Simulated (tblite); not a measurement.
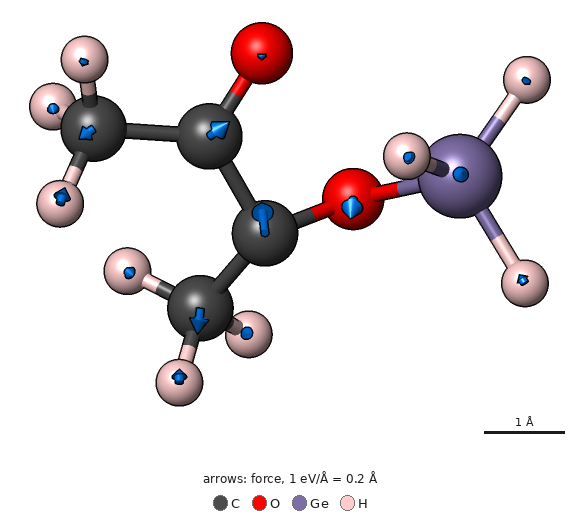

Starting geometry of C₄H₉GeO₂ (multiplicity 2) with the computed forces as blue arrows. The picture is a ball-and-stick view, seen at a tilt.

The calculation used GFN2-xTB geometry optimisation, gas phase (tblite 0.8.0). 

### Is this structure relaxed? If not, where do the atoms go?

It isn't relaxed: the largest force vector, on a C atom, is 3.58 eV/Å. The final displacements follow the starting forces only in part (cosine between the two patterns 0.32). The largest move after the best rigid fit is that of an H atom, 0.85 Å. Largest moves by element: H 0.85 Å, O 0.82 Å, Ge 0.26 Å, C 0.25 Å. Some distances before and after: Ge–O 2.923 → 2.398 Å, C–Ge 3.177 → 3.010 Å, C–O 1.416 → 1.309 Å, Ge–O 1.794 → 1.864 Å. Bond angles that change, for instance: C–O–Ge 105.9° → 123.3°, O–Ge–H 107.0° → 90.6°, O–C–C 106.4° → 117.9°. Among other motions, groups turn about Ge–O by about 85°, C–C by about 20°. Over 127 geometry steps the energy falls by 37.6 kcal/mol. Cost: 0.64 s on 1 thread of Arm Neoverse V2, with other jobs on the host.
